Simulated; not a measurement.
# Na on Ru(0001): change of the work function, part 2 of 3

Wanted: Δφ(θ) for Na/Ru(0001), starting from the fcc site.

Plane-wave DFT, PBE, built-in PAW.

So far, work function, upper face (eV): step 2 (the clean slab) 5.05.

### Step 3. The covered slab, k-mesh 4×4×1, coverage 0.111 ML

System of this step: Na/Ru(0001). The cell holds 37 atoms: 36 Ru and 1 Na. Cell: a = 8.100 Å, b = 8.100 Å, c = 27.192 Å, α = 90.0°, β = 90.0°, γ = 60.0°. Vacuum lies along c.

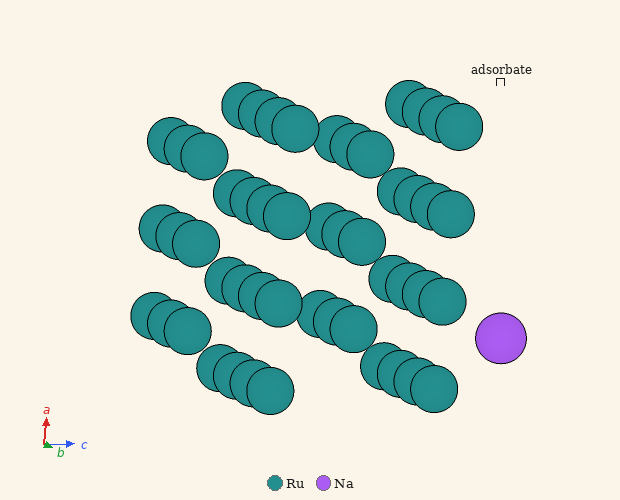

The cell of this step (ruthenium teal, sodium purple). Some periodic images of atoms are drawn too.

The clean slab as it ended is repeated in the plane and the adsorbate is set on one face; the cell's size fixes the coverage, and the k-mesh shrinks with it to keep the sampling density about even. Adsorbate and upper layers relax, since the dipole depends on the height.

Contents of input.yaml:

```yaml
crystal:
  lattice:
    - [8.1, 0.0, 0.0]
    - [4.05, 7.0148057706, 0.0]
    - [0.0, 0.0, 27.1915074177]
  atoms:
    - { symbol: Ru, position: [0.2222222222, 0.2222222222, 0.3309856957] }
    - { symbol: Ru, position: [0.0, 0.0, 0.4096278971] }
    - { symbol: Ru, position: [0.2222222222, 0.2222222222, 0.4889831427] }
    - { symbol: Ru, position: [0.0, 0.0, 0.5656658536] }
    - { symbol: Ru, position: [0.2222222222, 0.5555555556, 0.3309856957] }
    - { symbol: Ru, position: [0.0, 0.3333333333, 0.4096278971] }
    - { symbol: Ru, position: [0.2222222222, 0.5555555556, 0.4889831427] }
    - { symbol: Ru, position: [0.0, 0.3333333333, 0.5656658536] }
    - { symbol: Ru, position: [0.2222222222, 0.8888888889, 0.3309856957] }
    - { symbol: Ru, position: [0.0, 0.6666666667, 0.4096278971] }
    - { symbol: Ru, position: [0.2222222222, 0.8888888889, 0.4889831427] }
    - { symbol: Ru, position: [0.0, 0.6666666667, 0.5656658536] }
    - { symbol: Ru, position: [0.5555555556, 0.2222222222, 0.3309856957] }
    - { symbol: Ru, position: [0.3333333333, 0.0, 0.4096278971] }
    - { symbol: Ru, position: [0.5555555556, 0.2222222222, 0.4889831427] }
    - { symbol: Ru, position: [0.3333333333, 0.0, 0.5656658536] }
    - { symbol: Ru, position: [0.5555555556, 0.5555555556, 0.3309856957] }
    - { symbol: Ru, position: [0.3333333333, 0.3333333333, 0.4096278971] }
    - { symbol: Ru, position: [0.5555555556, 0.5555555556, 0.4889831427] }
    - { symbol: Ru, position: [0.3333333333, 0.3333333333, 0.5656658536] }
    - { symbol: Ru, position: [0.5555555556, 0.8888888889, 0.3309856957] }
    - { symbol: Ru, position: [0.3333333333, 0.6666666667, 0.4096278971] }
    - { symbol: Ru, position: [0.5555555556, 0.8888888889, 0.4889831427] }
    - { symbol: Ru, position: [0.3333333333, 0.6666666667, 0.5656658536] }
    - { symbol: Ru, position: [0.8888888889, 0.2222222222, 0.3309856957] }
    - { symbol: Ru, position: [0.6666666667, 0.0, 0.4096278971] }
    - { symbol: Ru, position: [0.8888888889, 0.2222222222, 0.4889831427] }
    - { symbol: Ru, position: [0.6666666667, 0.0, 0.5656658536] }
    - { symbol: Ru, position: [0.8888888889, 0.5555555556, 0.3309856957] }
    - { symbol: Ru, position: [0.6666666667, 0.3333333333, 0.4096278971] }
    - { symbol: Ru, position: [0.8888888889, 0.5555555556, 0.4889831427] }
    - { symbol: Ru, position: [0.6666666667, 0.3333333333, 0.5656658536] }
    - { symbol: Ru, position: [0.8888888889, 0.8888888889, 0.3309856957] }
    - { symbol: Ru, position: [0.6666666667, 0.6666666667, 0.4096278971] }
    - { symbol: Ru, position: [0.8888888889, 0.8888888889, 0.4889831427] }
    - { symbol: Ru, position: [0.6666666667, 0.6666666667, 0.5656658536] }
    - { symbol: Na, position: [0.1111111111, 0.1111111111, 0.6690143043] }
kpoints:
  mp_grid: { grid: [4, 4, 1] }
hamiltonian:
  xc: pbe
scf:
  occupations: { method: fermi_dirac, width: 0.1 }
  convergence: { dr2_threshold: 1.0e-08 }
efield:
  axis: 3
  dipole_correction: true
  ramp_position: 0.97
  ramp_width: 0.06
relax:
  f_tol: 0.02
  max_steps: 60
  constraints:
    - { sites: [0, 1, 4, 5, 8, 9, 12, 13, 16, 17, 20, 21, 24, 25, 28, 29, 32, 33] }
output:
  write_potential: true
  write_density: true
  volumetric_format: npy
```

Command:

```
$ dft run input.yaml --threads 4 --pin off --max-ram 16384MiB --backend cpu --events-out ev --progress --plain --runs-dir out
```

Numbers of over 12 decimals in the logs are rounded to 6 here.

The log of the run:

```text
[...]
Crystal: 37 atoms, lattice volume = 1545.019 Å³
Basis set: ecut = 420 eV, 30253 PW (Γ), exchange–correlation on 120×120×384 points (8 copies of the dense FFT grid, shifted against one another)
Bands: 351, of which v1, the nominal top of the filled ones, is band 293 counted from 1 (292 counted from 0)
Symmetry: 6 space group operations
[...]
k-points: 4 of 16 (time reversal used)
[...]
SCF iter   1: F=—  HF=-213102.189207 eV  |F-HF|=—  |Δ(HF+E_count)|=         —  Δρ=8.59e-3  dr2=6.29e0  ethr=1.77e-3  p=0.861 e·Å  D=1.01e-1 V/Å  ΔV_dip=-2.74 eV  dr2_dipole=3.51e-1  V_vac-E_F(+/−)=2.03/4.77 eV  ⟨swp⟩=7.5  Hψ=5626  notcnv=0  defer=1
[...]
SCF iter  10: F=-213102.047864 eV  HF=-213102.047864 eV  |F-HF|=2.61e-8  |Δ(HF+E_count)|=   2.91e-8  Δρ=4.76e-7  dr2=6.05e-9  ethr=1.71e-12  p=0.781 e·Å  D=9.15e-2 V/Å  ΔV_dip=-2.49 eV  dr2_dipole=5.34e-11  V_vac-E_F(+/−)=2.60/5.09 eV  ⟨swp⟩=10.0  Hψ=9906  notcnv=0
SCF 1 converged in 10 iterations: F = -213102.047864 eV  dr2 = 6.05e-9
[...]
relax step   1: F+E_penalty+E_count = -213102.04786403 eV  Δ(F+E_penalty+E_count) = +0.000e0 eV  max|allowed force component| = 4.719e-1 eV/Å  Δτ_max = 0.0000 Å  (10 SCF iters, accepted)
[...]
SCF iter   9: F=-213102.085136 eV  HF=-213102.085136 eV  |F-HF|=5.38e-9  |Δ(HF+E_count)|=   2.08e-8  Δρ=2.20e-7  dr2=1.02e-9  ethr=1.71e-12  p=0.744 e·Å  D=8.71e-2 V/Å  ΔV_dip=-2.37 eV  dr2_dipole=8.05e-11  V_vac-E_F(+/−)=2.72/5.09 eV  ⟨swp⟩=10.0  Hψ=9513  notcnv=0
SCF 2 converged in 9 iterations: F = -213102.085136 eV  dr2 = 1.02e-9
relax step   2: F+E_penalty+E_count = -213102.08513576 eV  Δ(F+E_penalty+E_count) = -3.727e-2 eV  max|allowed force component| = 3.068e-1 eV/Å  Δτ_max = 0.0964 Å  (9 SCF iters, accepted)
SCF iter   1: F=—  HF=-213102.098699 eV  |F-HF|=—  |Δ(HF+E_count)|=         —  Δρ=1.37e-3  dr2=1.58e-1  ethr=9.75e-5  p=0.744 e·Å  D=8.71e-2 V/Å  ΔV_dip=-2.37 eV  dr2_dipole=3.66e-2  V_vac-E_F(+/−)=2.73/5.09 eV  ⟨swp⟩=4.2  Hψ=3023  notcnv=0  defer=5
[...]
SCF iter   9: F=-213102.103341 eV  HF=-213102.103341 eV  |F-HF|=1.78e-8  |Δ(HF+E_count)|=   4.19e-8  Δρ=3.37e-7  dr2=4.43e-9  ethr=1.71e-12  p=0.680 e·Å  D=7.97e-2 V/Å  ΔV_dip=-2.17 eV  dr2_dipole=2.17e-10  V_vac-E_F(+/−)=2.92/5.09 eV  ⟨swp⟩=9.8  Hψ=9532  notcnv=0
SCF 3 converged in 9 iterations: F = -213102.103341 eV  dr2 = 4.43e-9
relax step   3: F+E_penalty+E_count = -213102.10334097 eV  Δ(F+E_penalty+E_count) = -1.821e-2 eV  max|allowed force component| = 9.860e-2 eV/Å  Δτ_max = 0.1479 Å  (9 SCF iters, accepted)
[...]
relax step   4: F+E_penalty+E_count = -213102.10406835 eV  Δ(F+E_penalty+E_count) = -7.274e-4 eV  max|allowed force component| = 6.123e-2 eV/Å  Δτ_max = 0.0217 Å  (7 SCF iters, accepted)
SCF iter   1: F=—  HF=-213102.102274 eV  |F-HF|=—  |Δ(HF+E_count)|=         —  Δρ=2.40e-4  dr2=2.12e-3  ethr=5.60e-6  p=0.690 e·Å  D=8.09e-2 V/Å  ΔV_dip=-2.20 eV  dr2_dipole=3.75e-4  V_vac-E_F(+/−)=2.89/5.09 eV  ⟨swp⟩=2.0  Hψ=2296  notcnv=0  defer=5
[...]
SCF iter   7: F=-213102.105126 eV  HF=-213102.105126 eV  |F-HF|=1.42e-8  |Δ(HF+E_count)|=   4.31e-8  Δρ=3.34e-7  dr2=2.76e-9  ethr=1.71e-12  p=0.694 e·Å  D=8.13e-2 V/Å  ΔV_dip=-2.21 eV  dr2_dipole=1.70e-10  V_vac-E_F(+/−)=2.88/5.09 eV  ⟨swp⟩=9.8  Hψ=9652  notcnv=0
SCF 5 converged in 7 iterations: F = -213102.105126 eV  dr2 = 2.76e-9
relax step   5: F+E_penalty+E_count = -213102.10512560 eV  Δ(F+E_penalty+E_count) = -1.057e-3 eV  max|allowed force component| = 3.388e-3 eV/Å  Δτ_max = 0.0097 Å  (7 SCF iters, accepted)
NSCF: frozen V_eff on 4 k-points
[...]
SCF converged after 7 iterations
Free energy (F): -213102.105126 eV
[...]
Internal energy: -213100.718417 eV  (E = F + TS)
E sigma→0 (E₀):  -213101.411771 eV
Entropy (-TS):   -1.386709 eV (-37.479 meV/atom)
Fermi energy:    4.868637 eV
Dipole field:    D = 0.081273 V/Å  (p = 0.693931 e·Å, saw-weighted, corrected)
Work function:   Φ+ = 2.8804 eV   Φ− = 5.0903 eV
[...]
--- Forces (eV/Å), atoms counted from 1 ---
  atom   1  Ru    -0.00976352    -0.00563697     0.44779534
  atom   2  Ru    -0.00457334    -0.00264042    -0.44094988
  atom   3  Ru    -0.00002605    -0.00001504     0.00043321
  atom   4  Ru    -0.00044639    -0.00025773    -0.00059523
  atom   5  Ru    -0.01005458     0.00580502     0.45028688
  atom   6  Ru    -0.00000000     0.00528084    -0.44094988
  atom   7  Ru    -0.00127947     0.00073871    -0.00134442
  atom   8  Ru     0.00000000     0.00051545    -0.00059523
  atom   9  Ru     0.00000000     0.01127394     0.44779534
  atom  10  Ru     0.03025763    -0.01746925    -0.46541948
  atom  11  Ru     0.00000000     0.00003008     0.00043321
  atom  12  Ru     0.00121969    -0.00070419     0.00003837
  atom  13  Ru     0.00000000    -0.01161003     0.45028688
  atom  14  Ru     0.00457334    -0.00264042    -0.44094988
  atom  15  Ru     0.00000000    -0.00147741    -0.00134442
  atom  16  Ru     0.00044639    -0.00025773    -0.00059523
  atom  17  Ru     0.01005458     0.00580502     0.45028688
  atom  18  Ru     0.02767638     0.01597897    -0.43396063
  atom  19  Ru     0.00127947     0.00073871    -0.00134442
  atom  20  Ru    -0.00110073    -0.00063551     0.00159172
  atom  21  Ru     0.01191388    -0.00687848     0.43842879
  atom  22  Ru    -0.00000000    -0.03195793    -0.43396063
  atom  23  Ru    -0.00145961     0.00084271     0.00338785
  atom  24  Ru     0.00000000     0.00127101     0.00159172
  atom  25  Ru     0.00976352    -0.00563697     0.44779534
  atom  26  Ru    -0.00000000     0.03493850    -0.46541948
  atom  27  Ru     0.00002605    -0.00001504     0.00043321
  atom  28  Ru    -0.00000000     0.00140837     0.00003837
  atom  29  Ru     0.00000000     0.01375696     0.43842879
  atom  30  Ru    -0.02767638     0.01597897    -0.43396063
  atom  31  Ru    -0.00000000    -0.00168541     0.00338785
  atom  32  Ru     0.00110073    -0.00063551     0.00159172
  atom  33  Ru    -0.01191388    -0.00687848     0.43842879
  atom  34  Ru    -0.03025763    -0.01746925    -0.46541948
  atom  35  Ru     0.00145961     0.00084271     0.00338785
  atom  36  Ru    -0.00121969    -0.00070419     0.00003837
  atom  37  Na    -0.00000000    -0.00000000     0.00095505
  max |Σ_I F_I| component: 3.26e-5 eV/Å
--- Band table (eV) ---
  k-point 0: bands = [... 289 lower, 5.1787, 5.1787, 5.1825, 5.1854, 5.1854, 5.1891, 5.1891, 5.1975, ... 54 higher]
  k-point 1: bands = [... 289 lower, 4.8060, 4.8221, 4.8236, 4.8389, 4.9692, 4.9818, 5.0305, 5.0953, ... 54 higher]
  k-point 2: bands = [... 289 lower, 4.5677, 4.5866, 4.6041, 4.8864, 4.8904, 5.0347, 5.0385, 5.0930, ... 54 higher]
  k-point 3: bands = [... 289 lower, 4.5793, 4.6915, 4.7173, 4.7268, 4.8888, 4.9220, 4.9330, 4.9728, ... 54 higher]
--- Relaxed structure (5 steps of the walk, 5 accepted, 0 SCFs on fresh bases) ---
  F+E_penalty+E_count = -213102.10512560 eV   max|allowed force component| = 3.388e-3 eV/Å
  atoms:
    - { symbol: Ru, position: [0.222222, 0.222222, 0.3309856957] }
    - { symbol: Ru, position: [1.1111101403313757e-11, 1.1111101403313755e-11, 0.4096278971] }
    - { symbol: Ru, position: [0.222378, 0.222378, 0.488724] }
    - { symbol: Ru, position: [-0.000713999, -0.000713999, 0.565426] }
    - { symbol: Ru, position: [0.222222, 0.555556, 0.3309856957] }
    - { symbol: Ru, position: [1.1111139786024182e-11, 0.333333, 0.4096278971] }
    - { symbol: Ru, position: [0.222285, 0.555524, 0.488932] }
    - { symbol: Ru, position: [-0.000713999, 0.334761, 0.565426] }
    - { symbol: Ru, position: [0.222222, 0.888889, 0.3309856957] }
    - { symbol: Ru, position: [-2.2222168549745902e-11, 0.666667, 0.4096278971] }
    - { symbol: Ru, position: [0.222378, 0.888577, 0.488724] }
    - { symbol: Ru, position: [4.974239192212515e-5, 0.666642, 0.565790] }
    - { symbol: Ru, position: [0.555556, 0.222222, 0.3309856957] }
    - { symbol: Ru, position: [0.333333, 1.1111101403313755e-11, 0.4096278971] }
    - { symbol: Ru, position: [0.555524, 0.222285, 0.488932] }
    - { symbol: Ru, position: [0.334761, -0.000713999, 0.565426] }
    - { symbol: Ru, position: [0.555556, 0.555556, 0.3309856957] }
    - { symbol: Ru, position: [0.333333, 0.333333, 0.4096278971] }
    - { symbol: Ru, position: [0.555524, 0.555524, 0.488932] }
    - { symbol: Ru, position: [0.332836, 0.332836, 0.565895] }
    - { symbol: Ru, position: [0.555556, 0.888889, 0.3309856957] }
    - { symbol: Ru, position: [0.333333, 0.666667, 0.4096278971] }
    - { symbol: Ru, position: [0.556131, 0.888601, 0.488701] }
    - { symbol: Ru, position: [0.332836, 0.667662, 0.565895] }
    - { symbol: Ru, position: [0.888889, 0.222222, 0.3309856957] }
    - { symbol: Ru, position: [0.666667, -2.222223468803194e-11, 0.4096278971] }
    - { symbol: Ru, position: [0.888577, 0.222378, 0.488724] }
    - { symbol: Ru, position: [0.666642, 4.974239192210114e-5, 0.565790] }
    - { symbol: Ru, position: [0.888889, 0.555556, 0.3309856957] }
    - { symbol: Ru, position: [0.666667, 0.333333, 0.4096278971] }
    - { symbol: Ru, position: [0.888601, 0.556131, 0.488701] }
    - { symbol: Ru, position: [0.667662, 0.332836, 0.565895] }
    - { symbol: Ru, position: [0.888889, 0.888889, 0.3309856957] }
    - { symbol: Ru, position: [0.666667, 0.666667, 0.4096278971] }
    - { symbol: Ru, position: [0.888601, 0.888601, 0.488701] }
    - { symbol: Ru, position: [0.666642, 0.666642, 0.565790] }
    - { symbol: Na, position: [0.111111, 0.111111, 0.661185] }
```

Run time: 11 min. Hardware: 4 threads of Arm Neoverse V1, shared host; peak memory 9 GiB; 32 min of CPU time.

The steps of the relaxation:

| step | energy less that of the first step (eV) | largest force component (eV/Å) |
| --- | --- | --- |
| 1 | 0.0000 | 0.4719 |
| 2 | -0.0373 | 0.3068 |
| 3 | -0.0555 | 0.0986 |
| 4 | -0.0562 | 0.0612 |
| 5 | -0.0573 | 0.0034 |

The run keeps the 6 symmetry operations that it works with, so distortions that break them were not tested.

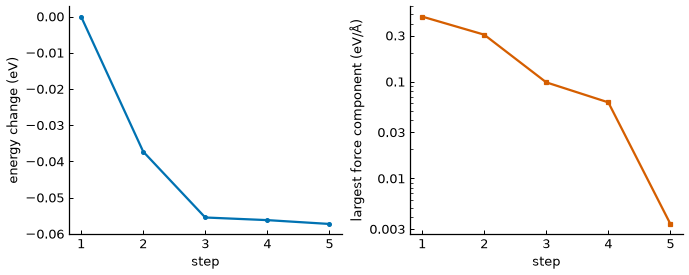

Energy and largest force along the relaxation.

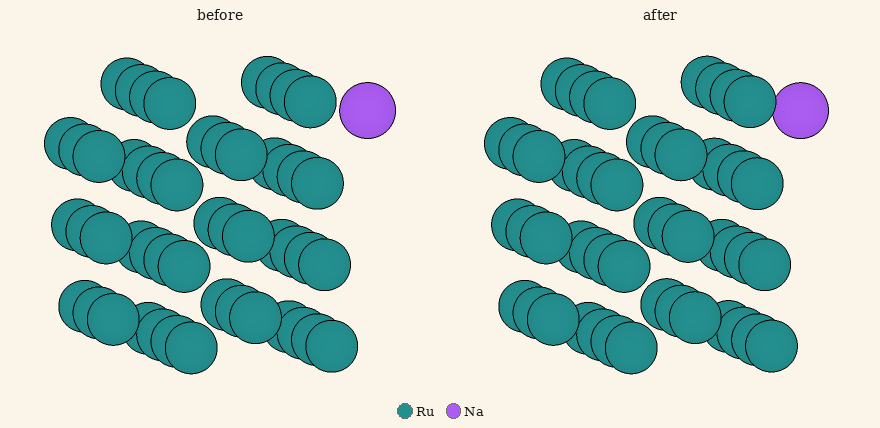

The structure before and after the relaxation, drawn at the same scale.

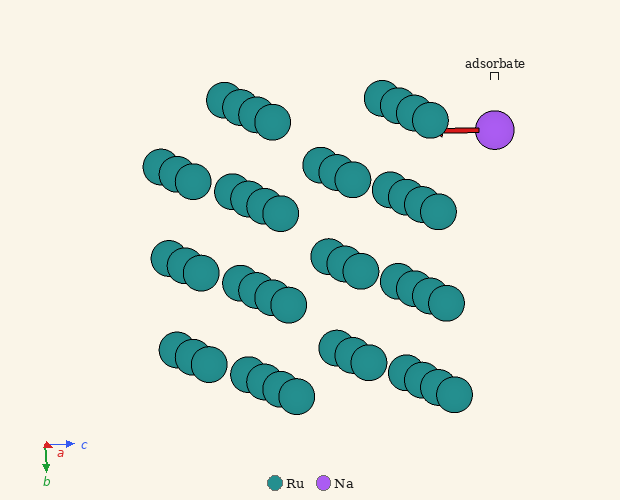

Displacements in the relaxation, exaggerated; the longest in the cell stands for 0.21 Å. Some periodic images of atoms are drawn too.

The atoms that moved most (Å):

| atom | dx | dy | dz | length |
| --- | --- | --- | --- | --- |
| Na37 | 0.000 | 0.000 | -0.213 | 0.213 |
| Ru4 | -0.009 | -0.005 | -0.007 | 0.012 |
| Ru16 | 0.009 | -0.005 | -0.007 | 0.012 |
| Ru8 | 0.000 | 0.010 | -0.007 | 0.012 |
| Ru20 | -0.006 | -0.003 | 0.006 | 0.009 |
| Ru32 | 0.006 | -0.003 | 0.006 | 0.009 |
| Ru24 | 0.000 | 0.007 | 0.006 | 0.009 |
| Ru23 | 0.003 | -0.002 | -0.008 | 0.009 |

Final coordinates:

```
Ru Na
1.0
     8.10000    0.00000    0.00000
     4.05000    7.01481    0.00000
     0.00000    0.00000   27.19151
Ru Na
36 1
Direct
  0.22222 0.22222 0.33099
  0.00000 0.00000 0.40963
  0.22238 0.22238 0.48872
  0.99929 0.99929 0.56543
  0.22222 0.55556 0.33099
  0.00000 0.33333 0.40963
  0.22228 0.55552 0.48893
  0.99929 0.33476 0.56543
  0.22222 0.88889 0.33099
  0.00000 0.66667 0.40963
  0.22238 0.88858 0.48872
  0.00005 0.66664 0.56579
  0.55556 0.22222 0.33099
  0.33333 0.00000 0.40963
  0.55552 0.22228 0.48893
  0.33476 0.99929 0.56543
  0.55556 0.55556 0.33099
  0.33333 0.33333 0.40963
  0.55552 0.55552 0.48893
  0.33284 0.33284 0.56590
  0.55556 0.88889 0.33099
  0.33333 0.66667 0.40963
  0.55613 0.88860 0.48870
  0.33284 0.66766 0.56590
  0.88889 0.22222 0.33099
  0.66667 0.00000 0.40963
  0.88858 0.22238 0.48872
  0.66664 0.00005 0.56579
  0.88889 0.55556 0.33099
  0.66667 0.33333 0.40963
  0.88860 0.55613 0.48870
  0.66766 0.33284 0.56590
  0.88889 0.88889 0.33099
  0.66667 0.66667 0.40963
  0.88860 0.88860 0.48870
  0.66664 0.66664 0.56579
  0.11111 0.11111 0.66119
```

This step gave:

- energy at zero smearing: -213101.4118 eV
- work function, upper face: 2.880 eV
- work function, lower face: 5.090 eV
- dipole along the normal: 0.6939 e·Å
- step between the vacuum levels: -2.210 eV

Running mean over 2.138 Å of the planar mean; the ramp of the sawtooth is left out. Electron's electrostatic potential energy less the Fermi level against z:

| z (Å) | electron's electrostatic potential energy less the Fermi level (eV) |
| --- | --- |
| 4 | 5.09 |
| 6 | 5.00 |
| 8 | -6.25 |
| 10 | -14.6 |
| 12 | -14.7 |
| 14 | -15.3 |
| 16 | -11.4 |
| 18 | 2.68 |
| 20 | 2.86 |
| 22 | 2.88 |
| 24 | 2.88 |

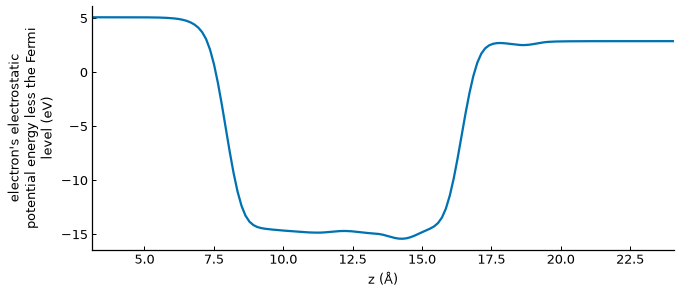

Electron's electrostatic potential energy less the Fermi level against z.

The relaxation took 5 steps and lowered the energy by 0.057 eV; the largest force on the free atoms ends at 0.0034 eV/Å.

The covered face has 2.88 eV, -2.17 eV against the clean one; the bare back face has moved by +0.01 eV, a measure of how thin the slab is.

(Part 2 of 3 ends here.)

[Logs are printed without paths, hosts, clocks, repeated set-up lines and the standing remarks that a program may print on its own settings, such as how far it seeks lower states.]

[Hosts, paths, dates, database ids (printed as entryN), source tags and the programs' standing remarks are cut or masked in the printed files.]

[Maps of the electrostatic potential energy from the program leave out the sawtooth potential of an applied field or a dipole correction, so their vacuum need not be flat; planar profiles and work functions include it.]
